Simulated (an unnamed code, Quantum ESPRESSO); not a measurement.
# 1T-SbSBr, 1 layer: biaxial strain by an ASE script, part 2 of 2

Wanted: deformation of the bands of 1T-SbSBr, 1 layer, driven from Python.

Quantum ESPRESSO 7.5; plane-wave DFT, PBE, GBRV ultrasoft pseudopotentials; geometry by the unnamed code with PAW datasets.

So far: The starting structure; Relaxation with the unnamed code.

### Step 3. Running the series

Under ESM bc1 levels count from the vacuum, or from the mean of the two vacuum levels where the sheet has a dipole, so band edges at unlike strains can be compared.

Level of this step: plane-wave DFT, PBE, GBRV ultrasoft pseudopotentials (Quantum ESPRESSO 7.5).

Contents of run.py:

```python
import json
import numpy as np
from ase import Atoms
from ase.calculators.espresso import Espresso, EspressoProfile

profile = EspressoProfile(command='mpirun -n 2 pw.x -nk 2', pseudo_dir='../pseudo')
pseudopotentials = {'Br': 'br_pbe_v1.4.uspp.F.UPF', 'S': 's_pbe_v1.4.uspp.F.UPF', 'Sb': 'sb_pbe_v1.4.uspp.F.UPF'}
system = {'ecutwfc': 40, 'ecutrho': 200, 'occupations': 'smearing', 'smearing': 'fd', 'degauss': 0.002}


def calculator(name, kpts, **extra):
    data = dict(control=dict(tprnfor=True, verbosity='high', disk_io='none'),
                system=system | extra,
                electrons=dict(conv_thr=1e-09, mixing_beta=0.4, mixing_mode='plain',
                               electron_maxstep=100))
    return Espresso(profile=profile, directory=name, pseudopotentials=pseudopotentials, kpts=kpts, input_data=data)


def centre(atoms):
    z = atoms.positions[:, 2]
    atoms.positions[:, 2] -= (z.max() + z.min()) / 2  # ESM wants the slab about z = 0
    return atoms

sheet = Atoms(
    ['Br', 'Sb', 'S'],
    scaled_positions=[
        [0.6666666667, 0.3333333333, 0.4052641041],
        [0.0000000000, 0.0000000000, 0.5139474132],
        [0.3333333333, 0.6666666667, 0.5914859753]],
    cell=[
        [3.990833418909, 0.000000000000, 0.000000000000],
        [-1.995416709454, 3.456163123047, 0.000000000000],
        [0.000000000000, 0.000000000000, 17.801754166600]],
    pbc=True)

rows = []
for strain in [-0.03, -0.015, 0.0, 0.015, 0.03]:
    atoms = sheet.copy()
    atoms.set_cell(sheet.cell.array * [[1 + strain], [1 + strain], [1]], scale_atoms=True)
    atoms = centre(atoms)
    atoms.calc = calculator(f's{strain:+.3f}', (12, 12, 1), assume_isolated='esm', esm_bc='bc1', nbnd=18)
    energy = atoms.get_potential_energy()
    levels = np.array([atoms.calc.get_eigenvalues(kpt=i) for i in range(len(atoms.calc.get_ibz_k_points()))])
    top, bottom = levels[:, 13].max(), levels[:, 14].min()
    direct = (levels[:, 14] - levels[:, 13]).min()
    rows.append([strain, energy, top, bottom, direct])
    print(f'strain {strain:+.3f}: E = {energy:.5f} eV, valence top {top:.3f}, conduction bottom {bottom:.3f}, '
          f'gap {bottom - top:.3f}, least direct gap {direct:.3f} eV')

x, energy, top, bottom, direct = np.array(rows).T
area = np.linalg.norm(np.cross(*sheet.cell[:2]))
stiffness = np.polyfit(x, energy, 2)[0] / area * 16.0218  # C11 + C12, heights clamped
print(f'valence and conduction edges move by {np.polyfit(x, top, 1)[0]:.2f} and {np.polyfit(x, bottom, 1)[0]:.2f} eV per unit biaxial strain')
print(f'C11 + C12 with clamped heights: {stiffness:.1f} N/m')
json.dump(dict(rows=rows, stiffness=stiffness), open('result.json', 'w'))
```

Command:

```console
> OMP_NUM_THREADS=1 python run.py
```

The log of the run:

```text
strain -0.030: E = -3482.75813 eV, valence top -5.986, conduction bottom -4.538, gap 1.448, least direct gap 1.962 eV
strain -0.015: E = -3482.80738 eV, valence top -6.126, conduction bottom -4.694, gap 1.432, least direct gap 1.930 eV
strain +0.000: E = -3482.82383 eV, valence top -6.246, conduction bottom -4.840, gap 1.406, least direct gap 1.892 eV
strain +0.015: E = -3482.81092 eV, valence top -6.355, conduction bottom -4.978, gap 1.377, least direct gap 1.846 eV
strain +0.030: E = -3482.77176 eV, valence top -6.454, conduction bottom -5.108, gap 1.347, least direct gap 1.786 eV
valence and conduction edges move by -7.77 and -9.49 eV per unit biaxial strain
C11 + C12 with clamped heights: 76.0 N/m
```

The input that ASE wrote for the first run, and its log:

```
&CONTROL
   verbosity        = 'high'
   tprnfor          = .true.
   disk_io          = 'none'
   pseudo_dir       = '../pseudo'
/
&SYSTEM
   nbnd             = 18
   ecutwfc          = 40
   ecutrho          = 200
   occupations      = 'smearing'
   degauss          = 0.002
   smearing         = 'fd'
   assume_isolated  = 'esm'
   esm_bc           = 'bc1'
   ntyp             = 3
   nat              = 3
   ibrav            = 0
/
&ELECTRONS
   electron_maxstep = 100
   conv_thr         = 1e-09
   mixing_mode      = 'plain'
   mixing_beta      = 0.4
/
&IONS
/
&CELL
/
&FCP
/
&RISM
/
ATOMIC_SPECIES
Br 79.904 br_pbe_v1.4.uspp.F.UPF
Sb 121.76 sb_pbe_v1.4.uspp.F.UPF
S 32.06 s_pbe_v1.4.uspp.F.UPF

K_POINTS automatic
12 12 1  0 0 0

CELL_PARAMETERS angstrom
3.87110841634173 0.00000000000000 0.00000000000000
-1.93555420817038 3.35247822935559 0.00000000000000
0.00000000000000 0.00000000000000 17.80175416660000

ATOMIC_POSITIONS angstrom
Br 1.9355542084 1.1174927430 -1.6575379858  
Sb 0.0000000000 0.0000000000 0.2772155648  
S -0.0000000002 2.2349854863 1.6575379858
```

```text
Program PWSCF v.7.5 starts
[citation notice left out]

     Parallel version (MPI & OpenMP), running on       2 processor cores
     Number of MPI processes:                 2
     Threads/MPI process:                     1

     MPI processes distributed on     1 nodes
[... 1 line left out ...]

Warning: card &CELL ignored
Warning: card &FCP ignored
Warning: card &RISM ignored

     Current dimensions of program PWSCF are:
     Max number of different atomic species (ntypx) = 10
     Max number of k-points (npk) =  40000
     Max angular momentum in pseudopotentials (lmaxx) =  4
     Message from routine setup:
     using ibrav=0 with symmetry is DISCOURAGED, use correct ibrav instead

     K-points division:     npool     =       2
     Subspace diagonalization in iterative solution of the eigenvalue problem:
     a serial algorithm will be used

     G-vector sticks info
     --------------------
     sticks:   dense  smooth     PW     G-vecs:    dense   smooth      PW
     Sum         745     583    169                74707    53253    8533

     Using Slab Decomposition

     bravais-lattice index     =            0
     lattice parameter (alat)  =       7.3153  a.u.
     unit-cell volume          =    1559.0524 (a.u.)^3
     number of atoms/cell      =            3
     number of atomic types    =            3
     number of electrons       =        28.00
     number of Kohn-Sham states=           18
     kinetic-energy cutoff     =      40.0000  Ry
     charge density cutoff     =     200.0000  Ry
     scf convergence threshold =      1.0E-09
     mixing beta               =       0.4000
     number of iterations used =            8  plain     mixing
     Exchange-correlation=  SLA  PW   PBX  PBC
                           (   1   4   3   4   0   0   0)

     Effective Screening Medium Method
     =================================
     Boundary Conditions: Vacuum-Slab-Vacuum
     total charge in unit cell        =   0.0000
     grid points for fit at edges     =        4

[... 10 lines left out ...]
     PseudoPot. # 1 for Br read from file:
     ../pseudo/br_pbe_v1.4.uspp.F.UPF
     Pseudo is Ultrasoft + core correction, Zval =  7.0
     Generated by new atomic code, or converted to UPF format
     Using radial grid of  879 points,  6 beta functions with:
                l(1) =   0
                l(2) =   0
                l(3) =   1
                l(4) =   1
                l(5) =   2
                l(6) =   2
     Q(r) pseudized with  8 coefficients,  rinner =    1.100   1.100   1.100
                                                       1.100   1.100

     PseudoPot. # 2 for Sb read from file:
     ../pseudo/sb_pbe_v1.4.uspp.F.UPF
     Pseudo is Ultrasoft + core correction, Zval = 15.0
     Generated by new atomic code, or converted to UPF format
     Using radial grid of  891 points,  6 beta functions with:
                l(1) =   0
[... 505 lines left out ...]

          k = 0.0000 0.0000 0.0000 (  6685 PWs)   bands (ev):

   -35.1097 -35.1097 -35.1032 -35.0943 -35.0943 -20.8876 -19.4002 -13.5266
    -8.3520  -7.9542  -7.9542  -7.3843  -7.3843  -6.5194  -4.5381  -3.3911
    -3.3911  -0.6186

     occupation numbers
     1.0000   1.0000   1.0000   1.0000   1.0000   1.0000   1.0000   1.0000
     1.0000   1.0000   1.0000   1.0000   1.0000   1.0000   0.0000   0.0000
     0.0000   0.0000

[... 144 lines left out ...]

     the Fermi energy is    -5.2435 ev

!    total energy              =    -255.97802390 Ry
     estimated scf accuracy    <          2.6E-11 Ry
     smearing contrib. (-TS)   =      -0.00000000 Ry
     internal energy E=F+TS    =    -255.97802390 Ry

     The total energy is F=E-TS. E is the sum of the following terms:
     one-electron contribution =     492.88336045 Ry
     hartree contribution      =    -245.56771706 Ry
     xc contribution           =     -78.60678232 Ry
     ewald contribution        =    -424.68688497 Ry

     convergence has been achieved in  21 iterations

     negative rho (up, down):  1.694E-04 0.000E+00

     Forces acting on atoms (cartesian axes, Ry/au):

     atom    1 type  1   force =     0.00000000    0.00000000   -0.01222387
     atom    2 type  2   force =     0.00000000   -0.00000000   -0.00803908
     atom    3 type  3   force =     0.00000000    0.00000000    0.02025474
     The non-local contrib.  to forces
     atom    1 type  1   force =     0.00000000    0.00000000   -0.01979592
     atom    2 type  2   force =     0.00000000   -0.00000000    0.38504064
     atom    3 type  3   force =     0.00000000    0.00000000   -0.23536999
     The ionic contribution  to forces
     atom    1 type  1   force =    -0.00000000    0.00000000  -37.76945287
     atom    2 type  2   force =    -0.00000000    0.00000000    6.40004892
     atom    3 type  3   force =     0.00000000   -0.00000000   31.36940395
     The local contribution  to forces
     atom    1 type  1   force =    -0.00000001    0.00000000   37.79753534
     atom    2 type  2   force =     0.00000000    0.00000000   -6.79184093
     atom    3 type  3   force =     0.00000000   -0.00000000  -31.12648167
     The core correction contribution to forces
     atom    1 type  1   force =     0.00000000   -0.00000000   -0.02052498
     atom    2 type  2   force =    -0.00000000    0.00000000   -0.00129694
     atom    3 type  3   force =    -0.00000000    0.00000000    0.01270246
     The Hubbard contrib.    to forces
     atom    1 type  1   force =     0.00000000    0.00000000    0.00000000
     atom    2 type  2   force =     0.00000000    0.00000000    0.00000000
     atom    3 type  3   force =     0.00000000    0.00000000    0.00000000
     The SCF correction term to forces
     atom    1 type  1   force =     0.00000000    0.00000000    0.00001457
     atom    2 type  2   force =    -0.00000000   -0.00000000    0.00000924
     atom    3 type  3   force =    -0.00000000   -0.00000000   -0.00000002

     Total force =     0.024986     Total SCF correction =     0.000017
     Message from routine punch:
     Nothing written, as per user request (disk_io='none')

[... 1 line left out ...]

[... 1 line left out ...]

[... 1 line left out ...]

[... 3 lines left out ...]

[... 1 line left out ...]

[... 2 lines left out ...]

[... 1 line left out ...]

[... 1 line left out ...]

=------------------------------------------------------------------------------=
   JOB DONE.
=------------------------------------------------------------------------------=
```

Read from the output:

| Property | Result |
| --- | --- |
| biaxial stiffness | 76.02 N/m |

Band edge from the vacuum level against biaxial strain:

```tsv
biaxial strain (%)	valence top (eV)	conduction bottom (eV)
-3.00	-5.99	-4.54
-1.50	-6.13	-4.69
0.00	-6.25	-4.84
1.50	-6.36	-4.98
3.00	-6.45	-5.11
```

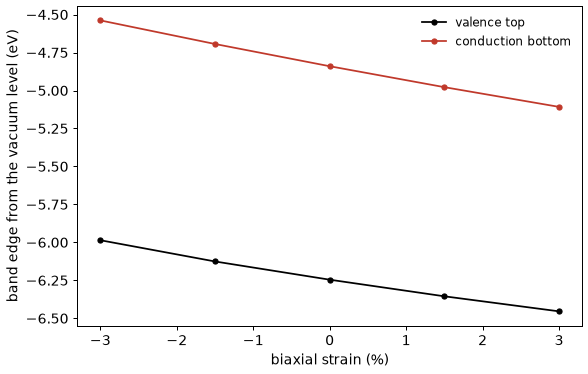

Band edge from the vacuum level against biaxial strain.

Table of gap by biaxial strain:

```tsv
biaxial strain (%)	on the mesh (eV)	least direct (eV)
-3.00	1.45	1.96
-1.50	1.43	1.93
0.00	1.41	1.89
1.50	1.38	1.85
3.00	1.35	1.79
```

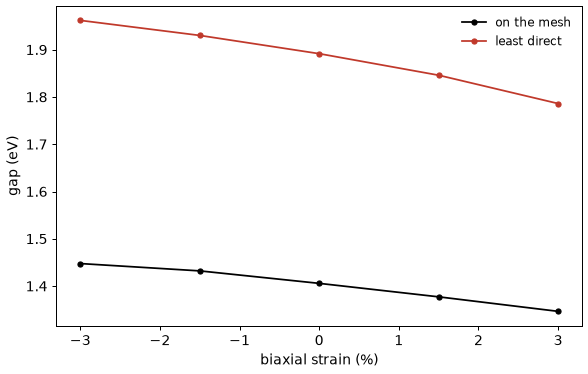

Gap against biaxial strain.

Table of energy over the lowest by biaxial strain:

```tsv
biaxial strain (%)	energy over the lowest (meV)
-3.00	65.7
-1.50	16.4
0.00	0
1.50	12.9
3.00	52.1
```

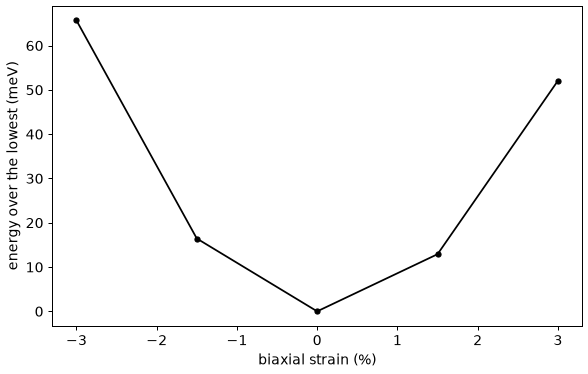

Energy over the lowest against biaxial strain.

### Step 4. The script: vdW-DF-cx, GBRV ultrasoft

Level of this step: plane-wave DFT, vdW-DF-cx, GBRV ultrasoft pseudopotentials made under PBE (Quantum ESPRESSO 7.5). input_dft overrides the functional of the files.

run.py is the input of step 3 with these lines changed:

```diff
@@ -7,3 +7,3 @@
 pseudopotentials = {'Br': 'br_pbe_v1.4.uspp.F.UPF', 'S': 's_pbe_v1.4.uspp.F.UPF', 'Sb': 'sb_pbe_v1.4.uspp.F.UPF'}
-system = {'ecutwfc': 40, 'ecutrho': 200, 'occupations': 'smearing', 'smearing': 'fd', 'degauss': 0.002}
+system = {'ecutwfc': 40, 'ecutrho': 200, 'input_dft': 'vdw-df-cx', 'occupations': 'smearing', 'smearing': 'fd', 'degauss': 0.002}
```

Command:

```console
> OMP_NUM_THREADS=1 python run.py
```

The log of the run:

```text
strain -0.030: E = -3477.16207 eV, valence top -6.102, conduction bottom -4.664, gap 1.438, least direct gap 1.953 eV
strain -0.015: E = -3477.18064 eV, valence top -6.237, conduction bottom -4.816, gap 1.421, least direct gap 1.919 eV
strain +0.000: E = -3477.16774 eV, valence top -6.353, conduction bottom -4.959, gap 1.394, least direct gap 1.879 eV
strain +0.015: E = -3477.12681 eV, valence top -6.458, conduction bottom -5.094, gap 1.365, least direct gap 1.832 eV
strain +0.030: E = -3477.06088 eV, valence top -6.554, conduction bottom -5.221, gap 1.333, least direct gap 1.773 eV
valence and conduction edges move by -7.51 and -9.28 eV per unit biaxial strain
C11 + C12 with clamped heights: 72.7 N/m
```

Numbers from this step:

* biaxial stiffness: 72.66 N/m

Table of band edge from the vacuum level by biaxial strain:

```tsv
biaxial strain (%)	valence top (eV)	conduction bottom (eV)
-3.00	-6.10	-4.66
-1.50	-6.24	-4.82
0.00	-6.35	-4.96
1.50	-6.46	-5.09
3.00	-6.55	-5.22
```

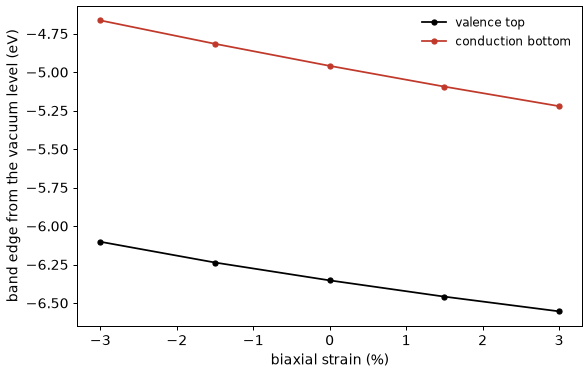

Band edge from the vacuum level, plotted against biaxial strain.

Gap against biaxial strain:

```tsv
biaxial strain (%)	on the mesh (eV)	least direct (eV)
-3.00	1.44	1.95
-1.50	1.42	1.92
0.00	1.39	1.88
1.50	1.36	1.83
3.00	1.33	1.77
```

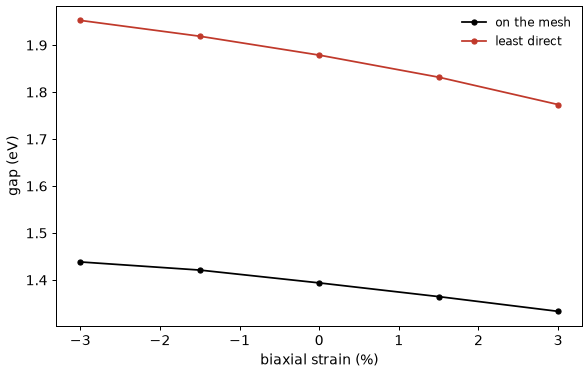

Gap, plotted against biaxial strain.

The energy over the lowest by biaxial strain:

```tsv
biaxial strain (%)	energy over the lowest (meV)
-3.00	18.6
-1.50	0
0.00	12.9
1.50	53.8
3.00	120
```

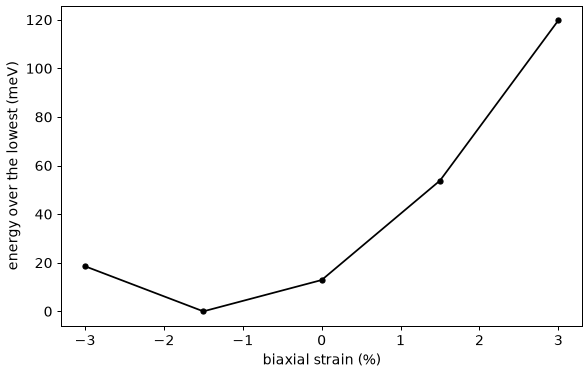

Energy over the lowest, plotted against biaxial strain.

### Step 5. A check by hand

Under equal strain ε in the plane, E = A (C11 + C12) ε². From the points at ±1.5 %: d²E/dε² = (16.45 + 12.91 − 2 × 0.00) meV / 0.015² = 130 eV, and 130/(2 × 13.793 Å²) × 16.02 = 76 N/m.

### Step 6. Results

```json
{
  "C11 + C12, heights clamped, PBE, GBRV ultrasoft": "76 N/m",
  "gap on the mesh at zero strain, PBE, GBRV ultrasoft": "1.41 eV",
  "valence top below the mean of the two vacuum levels at zero strain, PBE, GBRV ultrasoft": "6.25 eV",
  "shift of the valence top per unit biaxial strain, PBE, GBRV ultrasoft": "-7.8 eV",
  "shift of the conduction bottom per unit biaxial strain, PBE, GBRV ultrasoft": "-9.5 eV",
  "C11 + C12, heights clamped, vdW-DF-cx, GBRV ultrasoft (made under PBE)": "73 N/m",
  "gap on the mesh at zero strain, vdW-DF-cx, GBRV ultrasoft (made under PBE)": "1.39 eV",
  "valence top below the mean of the two vacuum levels at zero strain, vdW-DF-cx, GBRV ultrasoft (made under PBE)": "6.35 eV",
  "shift of the valence top per unit biaxial strain, vdW-DF-cx, GBRV ultrasoft (made under PBE)": "-7.5 eV",
  "shift of the conduction bottom per unit biaxial strain, vdW-DF-cx, GBRV ultrasoft (made under PBE)": "-9.3 eV"
}
```

In words: The sheet's biaxial stiffness comes to 76 N/m and its gap at zero strain to 1.41 eV (PBE, GBRV ultrasoft). From −3 % to +3 % the gap on the mesh goes from 1.45 to 1.35 eV; it is indirect at every strain. Heights are clamped under strain, which makes a sheet with several atomic planes too stiff. Zero strain is the PBE cell; under vdW-DF-cx the energy is lowest near -1.4 %, so its stiffness is taken away from its own minimum. Semilocal gaps are too small. The sheet carries a dipole, so the two faces have unlike vacuum levels and the zero lies between them. Spin-orbit coupling is left out; depending on the atoms that carry the levels of interest, it can split and shift them by tens to hundreds of meV.

[Logs are printed without paths, hosts, clocks, repeated set-up lines and the standing remarks that a program may print on its own settings, such as how far it seeks lower states.]

[Hosts, paths, dates, database ids (printed as entryN), source tags and the programs' standing remarks are cut or masked in the printed files.]

[Maps of the electrostatic potential energy from the unnamed code leave out the sawtooth potential of an applied field or a dipole correction, so their vacuum need not be flat; planar profiles and work functions include it.]
